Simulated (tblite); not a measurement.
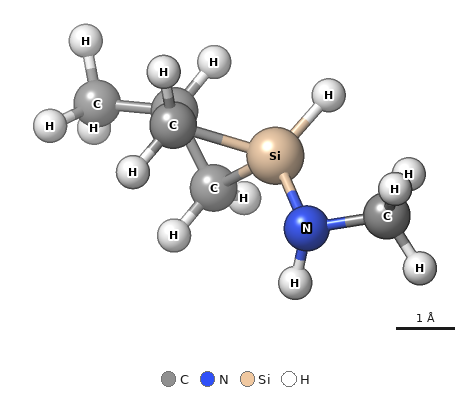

Figure 1. The structure as given in the input (ball-and-stick view, seen at a tilt). Bond lengths as drawn: C–C 1.50 to 1.52 Å, C–H 1.08 to 1.13 Å, C–N 1.45 Å, C–Si 1.87 to 1.89 Å, H–N 1.04 Å, H–Si 1.45 Å and N–Si 1.75 Å.

## Run report: C$_{5}$H$_{13}$NSi, geometry relaxation (part 1 of 2)

C$_{5}$H$_{13}$NSi, computed with GFN2-xTB geometry optimisation, gas phase (tblite 0.8.0).

It belongs to a series of runs on one base structure; here: constitutional isomer.

Input:
```
{"job": {"kind": "relax", "xc": "GFN2-xTB", "basis": "xTB"}, "charge": 0, "multiplicity": 1}
C      3.353900    -0.222700     0.315600
N      2.115100    -0.909700    -0.007200
Si     0.779200     0.215200     0.127700
C     -0.513000     0.125900    -1.252500
C     -1.512200     0.537300    -0.188500
C     -2.960600     0.280500    -0.503400
C     -0.853400    -0.487400     0.712700
H      3.121000     0.877000     0.244100
H      3.711800    -0.429800     1.354800
H      4.164900    -0.494100    -0.356000
H      2.137600    -1.411500    -0.912500
H      1.062400     1.570100     0.565000
H     -0.362600     0.823500    -2.063900
H     -0.693100    -0.926800    -1.586800
H     -1.311800     1.570600     0.203800
H     -3.270800    -0.762100    -0.276000
H     -3.259200     0.564500    -1.521400
H     -3.545400     0.909100     0.210700
H     -1.089700    -0.323900     1.783800
H     -1.079100    -1.494900     0.327600
```

The first line tells a small driver script what to run in tblite; the rest is the geometry in Å.

Command:
```bash
OMP_NUM_THREADS=1 python <driver script> task.json out
```

What the program printed:
```
step      E/eV     max force
  0    -596.49191    3.186
  1    -596.82651    1.230
  2    -597.04588    1.288
  3    -597.20744    0.750
  4    -597.28953    0.569
  5    -597.34739    0.554
  6    -597.38492    0.489
  7    -597.42522    0.556
  8    -597.46222    0.424
  9    -597.49155    0.489
 10    -597.52570    0.598
 11    -597.56622    0.560
 12    -597.60701    0.555
 13    -597.63480    0.303
 14    -597.64912    0.255
 15    -597.65985    0.244
 16    -597.67222    0.327
 17    -597.68545    0.284
 18    -597.69847    0.244
 19    -597.70972    0.417
 20    -597.72191    0.323
 21    -597.73250    0.279
 22    -597.74348    0.281
 23    -597.74975    0.278
 24    -597.75818    0.261
 25    -597.76562    0.266
 26    -597.77498    0.199
 27    -597.78357    0.177
 28    -597.79120    0.223
 29    -597.79980    0.261
 30    -597.80974    0.247
 31    -597.81805    0.232
 32    -597.82414    0.256
 33    -597.82975    0.292
 34    -597.83645    0.251
 35    -597.84379    0.290
 36    -597.85119    0.210
 37    -597.86061    0.326
 38    -597.86919    0.337
 39    -597.88233    0.305
 40    -597.89531    0.308
 41    -597.90771    0.361
 42    -597.91606    0.301
 43    -597.92199    0.163
 44    -597.92625    0.170
 45    -597.92918    0.242
 46    -597.93235    0.149
 47    -597.93504    0.090
 48    -597.93710    0.107
 49    -597.93931    0.137
 50    -597.94092    0.134
 51    -597.94221    0.087
 52    -597.94334    0.067
 53    -597.94465    0.110
 54    -597.94613    0.113
 55    -597.94755    0.115
 56    -597.94877    0.101
 57    -597.94984    0.077
 58    -597.95075    0.073
 59    -597.95141    0.056
 60    -597.95188    0.058
 61    -597.95232    0.053
 62    -597.95290    0.064
 63    -597.95366    0.071
 64    -597.95448    0.053
 65    -597.95525    0.060
 66    -597.95611    0.078
 67    -597.95719    0.082
 68    -597.95839    0.066
 69    -597.95940    0.062
 70    -597.96012    0.056
 71    -597.96062    0.062
 72    -597.96110    0.073
 73    -597.96169    0.073
 74    -597.96223    0.054
 75    -597.96270    0.053
 76    -597.96318    0.045
 77    -597.96380    0.052
 78    -597.96462    0.067
 79    -597.96552    0.086
 80    -597.96628    0.083
 81    -597.96682    0.057
 82    -597.96724    0.045
 83    -597.96761    0.045
 84    -597.96796    0.044
 85    -597.96833    0.040
 86    -597.96882    0.066
 87    -597.96941    0.062
 88    -597.96991    0.063
 89    -597.97023    0.046
 90    -597.97045    0.038
 91    -597.97069    0.043
 92    -597.97106    0.093
 93    -597.97161    0.080
 94    -597.97211    0.063
 95    -597.97242    0.045
 96    -597.97279    0.036
 97    -597.97313    0.065
 98    -597.97342    0.057
 99    -597.97370    0.046
100    -597.97401    0.037
101    -597.97440    0.044
102    -597.97486    0.067
103    -597.97531    0.063
104    -597.97568    0.038
105    -597.97597    0.031
106    -597.97627    0.042
107    -597.97654    0.042
108    -597.97680    0.034
109    -597.97700    0.031
110    -597.97718    0.027
111    -597.97736    0.028
112    -597.97755    0.027
113    -597.97771    0.026
114    -597.97782    0.025
115    -597.97789    0.020
116    -597.97796    0.016
117    -597.97805    0.018
118    -597.97815    0.022
119    -597.97828    0.031
120    -597.97845    0.036
121    -597.97872    0.044
122    -597.97913    0.051
123    -597.97964    0.051
124    -597.98000    0.046
125    -597.98022    0.057
126    -597.98043    0.037
127    -597.98059    0.034
128    -597.98070    0.023
129    -597.98083    0.020
130    -597.98091    0.018
131    -597.98103    0.024
132    -597.98114    0.031
133    -597.98123    0.031
134    -597.98130    0.023
135    -597.98137    0.020
136    -597.98144    0.017
137    -597.98150    0.022
138    -597.98156    0.019
139    -597.98163    0.018
140    -597.98172    0.016
141    -597.98181    0.015
142    -597.98188    0.014
143    -597.98193    0.015
144    -597.98197    0.013
145    -597.98201    0.013
146    -597.98205    0.012
147    -597.98208    0.012
148    -597.98212    0.013
149    -597.98216    0.013
150    -597.98222    0.015
151    -597.98229    0.016
152    -597.98237    0.016
153    -597.98243    0.014
154    -597.98246    0.009
```

Trajectory as extended XYZ (Å, eV, eV/Å), 11 of the 155 frames kept, from step=0 to step=154:
```
20
Properties=species:S:1:pos:R:3:forces:R:3 step=0 energy=-596.49191
C     3.3539   -0.2227    0.3156    0.1690   0.8030   0.3090
N     2.1151   -0.9097   -0.0072   -0.2900   0.3250  -0.4310
Si    0.7792    0.2152    0.1277    0.3670  -1.8660  -0.7110
C    -0.5130    0.1259   -1.2525    0.8330   1.0490  -1.5980
C    -1.5122    0.5373   -0.1885    0.2890  -0.8320  -0.4340
C    -2.9606    0.2805   -0.5034   -1.2970   0.4840   0.9830
C    -0.8534   -0.4874    0.7127   -0.6250   0.3360   3.1060
H     3.1210    0.8770    0.2441    1.1280  -0.9330   0.1420
H     3.7118   -0.4298    1.3548   -0.5320  -0.0060  -0.6850
H     4.1649   -0.4941   -0.3560   -0.0580   0.1190  -0.0450
H     2.1376   -1.4115   -0.9125    0.2050   0.4190   0.9370
H     1.0624    1.5701    0.5650    0.0940   0.0730   0.0790
H    -0.3626    0.8235   -2.0639   -0.4350  -0.0960  -0.7310
H    -0.6931   -0.9268   -1.5868    0.1040   1.2340  -0.0570
H    -1.3118    1.5706    0.2038   -0.4890  -0.8400  -0.5960
H    -3.2708   -0.7621   -0.2760    0.3980   0.5720  -0.4560
H    -3.2592    0.5645   -1.5214    0.2300  -0.1890   0.3330
H    -3.5454    0.9091    0.2107    0.0510  -0.3870  -0.5910
H    -1.0897   -0.3239    1.7838   -0.2720  -0.7570  -0.3620
H    -1.0791   -1.4949    0.3276    0.1300   0.4920   0.8100
20
Properties=species:S:1:pos:R:3:forces:R:3 step=15 energy=-597.65985
C     3.5134   -0.2217    0.3084    0.0550   0.0220   0.0030
N     2.2354   -0.7177   -0.1521    0.1070   0.0620  -0.0400
Si    0.7510    0.1110    0.0513   -0.0130  -0.1980  -0.1220
C    -0.5704    0.2287   -1.3303    0.0080   0.0560   0.0490
C    -1.5890    0.4417   -0.2057   -0.0570   0.1460   0.0500
C    -3.0595    0.2241   -0.5091   -0.0570  -0.1270  -0.0280
C    -0.9082   -0.4136    0.8717   -0.0140   0.0240  -0.0150
H     3.5175    0.8688    0.2925   -0.0080  -0.0660   0.0190
H     3.7509   -0.5382    1.3320   -0.1490  -0.0720  -0.0760
H     4.3115   -0.5777   -0.3430   -0.0310   0.0380  -0.0020
H     2.3299   -1.5357   -0.7275   -0.1590  -0.0820   0.1050
H     1.1554    1.4121    0.5690    0.0140   0.1710   0.0390
H    -0.5811    1.0417   -2.0500    0.1760  -0.0500  -0.1170
H    -0.7486   -0.7102   -1.8587    0.0090   0.1120   0.0570
H    -1.4863    1.4851    0.0902   -0.0010   0.2130   0.1200
H    -3.3286   -0.8231   -0.4254   -0.0360  -0.1590  -0.0760
H    -3.2754    0.5644   -1.5214   -0.0590  -0.0190   0.0390
H    -3.6827    0.7925    0.1839    0.0480  -0.1090  -0.0520
H    -1.1950   -0.1549    1.8888    0.1610  -0.0030   0.0160
H    -1.1454   -1.4668    0.7130    0.0060   0.0400   0.0320
20
Properties=species:S:1:pos:R:3:forces:R:3 step=31 energy=-597.81805
C     3.4765   -0.2869    0.2674    0.0390  -0.0030   0.0220
N     2.2258   -0.6665   -0.3440   -0.1170   0.0440   0.1960
Si    0.7720    0.1853    0.0126   -0.0500  -0.0100   0.0390
C    -0.5727    0.3440   -1.3195    0.0310   0.0220  -0.0070
C    -1.5998    0.5224   -0.1913    0.0150  -0.0110   0.0370
C    -3.0189    0.1033   -0.5234   -0.0130   0.0340  -0.0370
C    -0.8728   -0.2939    0.8925    0.1840   0.0220   0.0010
H     3.5126    0.7929    0.3651   -0.0090   0.0420  -0.0080
H     3.6052   -0.7228    1.2616    0.0390  -0.0350   0.0470
H     4.3057   -0.6040   -0.3638    0.0440  -0.0390  -0.0300
H     2.1942   -1.6663   -0.4617   -0.1250  -0.0570  -0.1250
H     1.1960    1.4883    0.5318    0.0530   0.0320  -0.0310
H    -0.5481    1.1514   -2.0442    0.0040   0.0160  -0.0200
H    -0.7596   -0.5861   -1.8534   -0.0040   0.0220  -0.0310
H    -1.6009    1.5769    0.0957   -0.0310   0.0100   0.0460
H    -3.0898   -0.9829   -0.5692   -0.0910   0.0650  -0.0450
H    -3.2972    0.5252   -1.4863   -0.0500  -0.0800  -0.1010
H    -3.7294    0.4864    0.2081    0.0570  -0.1580   0.0920
H    -1.0778   -0.0057    1.9237   -0.0080  -0.0030  -0.1210
H    -1.1259   -1.3503    0.7762    0.0320   0.0850   0.0760
20
Properties=species:S:1:pos:R:3:forces:R:3 step=46 energy=-597.93235
C     3.4256   -0.4551    0.2927   -0.0150   0.0130   0.0100
N     2.0960   -0.6954   -0.2041   -0.0460  -0.1260  -0.0410
Si    0.7923    0.3986   -0.0150   -0.0230  -0.0010   0.0040
C    -0.5801    0.5377   -1.3351    0.0530   0.0030   0.0000
C    -1.6340    0.5606   -0.2120   -0.0360   0.0200  -0.0390
C    -2.9490   -0.1126   -0.5593   -0.0550  -0.0390   0.0230
C    -0.8036   -0.0775    0.9180   -0.0530   0.0380   0.0280
H     3.5280    0.6119    0.4628    0.1030   0.0120  -0.0040
H     3.6233   -0.9701    1.2378   -0.0410  -0.0450   0.0050
H     4.1770   -0.7710   -0.4336   -0.0110  -0.0140  -0.0370
H     1.9072   -1.6728   -0.3791    0.0750   0.1290   0.0020
H     1.3922    1.6714    0.3850   -0.0350   0.0340  -0.0030
H    -0.6218    1.3942   -2.0034    0.0390   0.0160   0.0370
H    -0.6897   -0.3537   -1.9517    0.0020  -0.0180   0.0360
H    -1.8394    1.6010    0.0551    0.0190   0.0080   0.0050
H    -2.7841   -1.1490   -0.8536   -0.0240   0.0390   0.0060
H    -3.4264    0.4170   -1.3829    0.0170  -0.0720  -0.0510
H    -3.6397   -0.0956    0.2840    0.0860  -0.0330   0.0270
H    -1.0198    0.3268    1.9026    0.0060   0.0110   0.0470
H    -0.9589   -1.1557    0.9694   -0.0610   0.0250  -0.0520
20
Properties=species:S:1:pos:R:3:forces:R:3 step=62 energy=-597.95290
C     3.4190   -0.5088    0.2852   -0.0280  -0.0110  -0.0180
N     2.0726   -0.6621   -0.2044   -0.0550  -0.0040   0.0040
Si    0.7877    0.4525    0.0128   -0.0100   0.0200  -0.0250
C    -0.5692    0.5872   -1.3249    0.0610  -0.0020   0.0180
C    -1.6493    0.5911   -0.2257   -0.0030   0.0030  -0.0270
C    -2.9113   -0.1831   -0.5617   -0.0110  -0.0110  -0.0020
C    -0.8256    0.0027    0.9368   -0.0060   0.0200  -0.0040
H     3.6042    0.5424    0.4844   -0.0010   0.0040  -0.0030
H     3.5934   -1.0715    1.2075   -0.0250  -0.0010   0.0240
H     4.1339   -0.8538   -0.4648    0.0200   0.0020  -0.0200
H     1.8494   -1.6254   -0.4029    0.0170   0.0160  -0.0310
H     1.3922    1.7352    0.3762    0.0000  -0.0250   0.0340
H    -0.5892    1.4584   -1.9755   -0.0150  -0.0290   0.0190
H    -0.6631   -0.2951   -1.9571    0.0140   0.0220   0.0150
H    -1.9160    1.6241    0.0117    0.0010   0.0030   0.0050
H    -2.6580   -1.1913   -0.8865   -0.0250  -0.0090   0.0130
H    -3.4656    0.3075   -1.3611    0.0210  -0.0220   0.0060
H    -3.5576   -0.2536    0.3126   -0.0070   0.0020  -0.0250
H    -1.0612    0.4271    1.9095    0.0260   0.0270   0.0060
H    -0.9915   -1.0727    1.0054    0.0240  -0.0060   0.0090
```

Run time: the GFN2-xTB geometry optimisation behind this (20 atoms in its input) needed 4.7 s on one thread of Intel Xeon at 2.5 GHz, with a peak memory of 0.18 GiB. The host was shared with other jobs, which can slow a run.
